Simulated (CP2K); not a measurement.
**PBE0/TZV2P-MOLOPT-PBE0-GTH (core potential) run of Li2 (lithium dimer)**

What is the energy change on altering one bond length of Li2 (lithium dimer) at PBE0/TZV2P-MOLOPT-PBE0-GTH (core potential)? 

Program for the calculation: CP2K 2026.2.

1 further run of the same task is left out (set aside as unsound or not needed).

**1. Starting point**

Li2: 2 atoms, total charge 0, spin state singlet. SMILES: `[Li][Li]`. Geometry: the measured bond length.

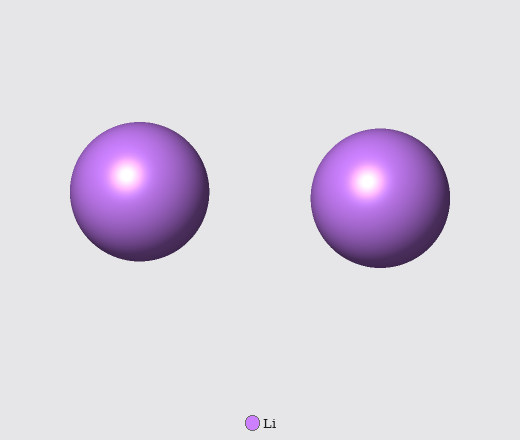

The structure, seen from a chosen angle (lithium purple).

**2. A single-point energy at PBE0/TZV2P-MOLOPT-PBE0-GTH (core potential)**

File calc.inp:

```
&global
 project calc
 run_type ENERGY
 print_level MEDIUM
&end global

&force_eval
 method QS
 &dft
  basis_set_file_name BASIS_MOLOPT_UZH
  basis_set_file_name BASIS_ADMM_UZH
  potential_file_name POTENTIAL_UZH
  &qs
   method GPW
   eps_default 1.0E-10
  &end qs
  # real-space grids
  &mgrid
   cutoff 400
   rel_cutoff 50
   ngrids 4
  &end mgrid
  # isolated system
  &poisson
   periodic NONE
   poisson_solver MULTIPOLE
  &end poisson
  # self-consistent field
  &scf
   scf_guess ATOMIC
   eps_scf 1.0E-06
   max_scf 40
   &ot
    minimizer CG
    preconditioner FULL_ALL
   &end ot
   &outer_scf
    eps_scf 1.0E-06
    max_scf 8
   &end outer_scf
  &end scf
  &xc
   &xc_functional
    &pbe
     scale_x 0.75
     scale_c 1.0
    &end pbe
   &end xc_functional
   &hf
    fraction 0.25
    &screening
     eps_schwarz 1.0E-09
    &end screening
    &memory
     max_memory 1050
    &end memory
   &end hf
  &end xc
  &auxiliary_density_matrix_method
   admm_type ADMMS
   exch_correction_func PBEX
  &end auxiliary_density_matrix_method
  # extra output
  &print
   &moments
    periodic F
    reference COM
    max_moment 1
   &end moments
   &mo_cubes
    nlumo 5
    nhomo -1
    write_cube F
   &end mo_cubes
   &hirshfeld OFF
   &end hirshfeld
  &end print
 &end dft
 &subsys
  &cell
   abc 9.4 9.4 12.1
   periodic NONE
  &end cell
  &coord
   SCALED T
   Li   0.50000000   0.50000000   0.38954959
   Li   0.50000000   0.50000000   0.61045041
  &end coord
  &kind Li
   basis_set ORB TZV2P-MOLOPT-PBE0-GTH-q3
   basis_set AUX_FIT admm-tzp-q3
   potential GTH-PBE0-q3
  &end kind
 &end subsys
&end force_eval
```

Started as:

```sh
$ OMP_NUM_THREADS=1 cp2k.psmp -i calc.inp -o calc.out
```

The program printed:

```text
CP2K| version string:                                       CP2K version 2026.2
[...]
 GLOBAL| Method name                                                        CP2K
[...]
 GLOBAL| Run type                                                         ENERGY
[...]
 DFT| Spin restricted Kohn-Sham (RKS) calculation                            RKS
 DFT| Multiplicity                                                             1
[...]
 DFT| Charge                                                                   0
[...]
 FUNCTIONAL| PBE:
 QS| Method:                                                                 GPW
[...]
 QS| Density cutoff [a.u.]:                                                200.0
[...]
 QS| Relative density cutoff [a.u.]:                                        25.0
[...]
                             - Atoms:                                          2
[...]
                             - Spherical basis functions:                     30
[...]
 Number of electrons:                                                          6
[...]
     1 OT CG       0.15E+00    1.8     0.34552675       -13.9764585194 -1.40E+01
[...]
    11 OT CG       0.24E+00    1.5     0.00000014       -14.8780793778 -1.22E-11
  *** SCF run converged in    11 steps ***
[...]
  Overlap energy of the core charge distribution:               0.00000000000000
  Self energy of the core charge distribution:                -12.69646169078072
  Core Hamiltonian energy:                                      0.52984401288687
  Hartree energy:                                               0.87027774985926
  Exchange-correlation energy:                                 -2.69825781396664
  Hartree-Fock Exchange energy:                                -0.88348163582828
  Total energy:                                               -14.87807937782951
[...]
                     Mulliken Population Analysis
 #  Atom  Element  Kind  Atomic population                           Net charge
       1     Li       1          3.000000                              0.000000
       2     Li       1          3.000000                             -0.000000
 # Total charge                              6.000000                 -0.000000
[...]
  Dipole moment [Debye]
    X= -0.5189659E-09 Y= -0.5189659E-09 Z= -0.4390513E-05  Total=      0.0000044
[...]
 HOMO - LUMO gap [eV] :    2.543478
 ENERGY| Total FORCE_EVAL ( QS ) energy [hartree]            -14.878079377829513
[...]
```

Wall time 29 s (1 thread of AMD EPYC 9R45 (Zen 5), shared host); peak memory 1.1 GiB.

**3. The distorted shape, same level**

File molecule.inp:

```
&GLOBAL
    PROJECT_NAME molecule
    RUN_TYPE ENERGY
    PRINT_LEVEL MEDIUM
&END GLOBAL

&FORCE_EVAL
    METHOD Quickstep
    &DFT
        BASIS_SET_FILE_NAME BASIS_MOLOPT_UZH
        BASIS_SET_FILE_NAME BASIS_ADMM_UZH
        POTENTIAL_FILE_NAME POTENTIAL_UZH
        ! Quickstep
        &QS
            METHOD GPW
            EPS_DEFAULT 1.0E-10
        &END QS
        &MGRID
            CUTOFF 400
            REL_CUTOFF 50
            NGRIDS 4
        &END MGRID
        &POISSON
            PERIODIC NONE
            POISSON_SOLVER MULTIPOLE
        &END POISSON
        ! self-consistent field
        &SCF
            SCF_GUESS ATOMIC
            EPS_SCF 1.0E-06
            MAX_SCF 100
            ADDED_MOS 5
            &DIAGONALIZATION
                ALGORITHM STANDARD
            &END DIAGONALIZATION
            &MIXING
                METHOD DIRECT_P_MIXING
                ALPHA 0.4
            &END MIXING
        &END SCF
        ! exchange and correlation
        &XC
            &XC_FUNCTIONAL
                &PBE
                    SCALE_X 0.75
                    SCALE_C 1.0
                &END PBE
            &END XC_FUNCTIONAL
            &HF
                FRACTION 0.25
                &SCREENING
                    EPS_SCHWARZ 1.0E-09
                &END SCREENING
                &MEMORY
                    MAX_MEMORY 1050
                &END MEMORY
            &END HF
        &END XC
        &AUXILIARY_DENSITY_MATRIX_METHOD
            ADMM_TYPE ADMMS
            EXCH_CORRECTION_FUNC PBEX
        &END AUXILIARY_DENSITY_MATRIX_METHOD
        ! extra output
        &PRINT
            &MOMENTS
                PERIODIC F
                REFERENCE COM
                MAX_MOMENT 1
            &END MOMENTS
            &MO ON
                ENERGIES T
                OCCUPATION_NUMBERS T
                NDIGITS 6
                &EACH
                    QS_SCF 0
                &END EACH
                ADD_LAST NUMERIC
            &END MO
            &HIRSHFELD OFF
            &END HIRSHFELD
        &END PRINT
    &END DFT
    &SUBSYS
        ! vacuum box
        &CELL
            ABC 9.4 9.4 15.3
            PERIODIC NONE
        &END CELL
        &COORD
            Li     0.000000     0.000000    -3.207500
            Li     0.000000     0.000000     2.672900
        &END COORD
        &TOPOLOGY
            &CENTER_COORDINATES
            &END CENTER_COORDINATES
        &END TOPOLOGY
        &KIND Li
            BASIS_SET ORB TZV2P-MOLOPT-PBE0-GTH-q3
            BASIS_SET AUX_FIT admm-tzp-q3
            POTENTIAL GTH-PBE0-q3
        &END KIND
    &END SUBSYS
&END FORCE_EVAL
```

Started as:

```sh
$ OMP_NUM_THREADS=1 cp2k.psmp molecule.inp > molecule.out
```

The program printed:

```text
CP2K| version string:                                       CP2K version 2026.2
[...]
 GLOBAL| Method name                                                        CP2K
[...]
 GLOBAL| Run type                                                         ENERGY
[...]
 DFT| Spin restricted Kohn-Sham (RKS) calculation                            RKS
 DFT| Multiplicity                                                             1
[...]
 DFT| Charge                                                                   0
[...]
 FUNCTIONAL| PBE:
 QS| Method:                                                                 GPW
[...]
 QS| Density cutoff [a.u.]:                                                200.0
[...]
 QS| Relative density cutoff [a.u.]:                                        25.0
[...]
                             - Atoms:                                          2
[...]
                             - Spherical basis functions:                     30
[...]
 Number of electrons:                                                          6
[...]
     1 P_Mix/Diag. 0.40E+00    2.2     1.42599849       -12.9910774674 -1.30E+01
[...]
    19 DIIS/Diag.  0.71E-07    1.9     0.00000038       -14.8267332475 -7.36E-12
  *** SCF run converged in    19 steps ***
[...]
  Overlap energy of the core charge distribution:               0.00000000000000
  Self energy of the core charge distribution:                -12.69646169078072
  Core Hamiltonian energy:                                      0.47203505793208
  Hartree energy:                                               0.91036033473515
  Exchange-correlation energy:                                 -2.64414349392922
  Hartree-Fock Exchange energy:                                -0.86852345548827
  Total energy:                                               -14.82673324753099
[...]
                     Mulliken Population Analysis
 #  Atom  Element  Kind  Atomic population                           Net charge
       1     Li       1          3.000000                              0.000000
       2     Li       1          3.000000                             -0.000000
 # Total charge                              6.000000                 -0.000000
[...]
  Dipole moment [Debye]
    X=  0.7669481E-10 Y=  0.7669441E-10 Z= -0.8512231E-05  Total=      0.0000085
 ENERGY| Total FORCE_EVAL ( QS ) energy [hartree]            -14.826733247530987
[...]
```

Wall time 39 s (1 thread of AMD EPYC 9R45 (Zen 5), shared host); peak memory 1.3 GiB.

**4. What came out**

Level: PBE0/TZV2P-MOLOPT-PBE0-GTH (core potential).

| quantity | value |
| --- | --- |
| first shape: total energy | -14.87808 Eh |
| first shape: dipole moment | 0.00 D |
| first shape: HOMO energy | -3.63 eV |
| first shape: LUMO energy | -1.08 eV |
| first shape: HOMO–LUMO gap | 2.54 eV |
| distorted shape: total energy | -14.82673 Eh |
| distorted shape: dipole moment | 0.00 D |
| distorted shape: HOMO energy | -3.05 eV |
| distorted shape: LUMO energy | -2.18 eV |
| distorted shape: HOMO–LUMO gap | 0.87 eV |
| energy change with the Li1–Li2 bond stretched from 2.673 to 5.880 Å | 1.397 eV |

What this shows: One bond (distorted shape) is far stretched, which a spin-restricted single reference describes badly; a broken-symmetry solution may lie lower. With the Li1–Li2 bond stretched from 2.673 to 5.880 Å the energy rises by 1.40 eV (135 kJ/mol). The first shape isn't relaxed at this level, so the change isn't measured from a minimum. A restricted reference can't describe the breaking bond well at this length.
